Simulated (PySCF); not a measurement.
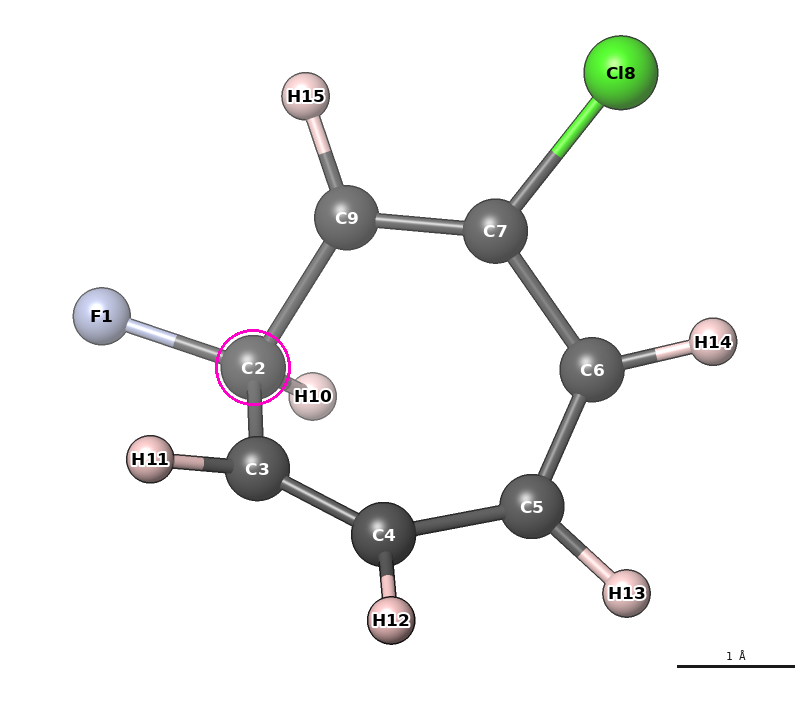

Orthographic view. Distant atoms are faded towards the background colour. Geometry: a frame of a GFN2-xTB molecular-dynamics simulation, not a minimum.

Name the neighbours of the circled atom.

Answer. The circled atom is C2; it is bonded to F1, C3, C9, H10.

Which atom is farthest from the viewer?

Answer. H10, 1.6 Å behind the mean position.

Which atom is nearest the viewer?

Answer. H12, 1.6 Å in front of the mean position.

Of C2 and C3, which is nearer the viewer?

Answer. C3; the bond to C2 points away from the viewer, so it looks shorter than its 1.48 Å.

The PBE0/pcSseg-1 NMR shielding run behind this (15 atoms in its input) took 73 s of wall time on one thread (processor not recorded).
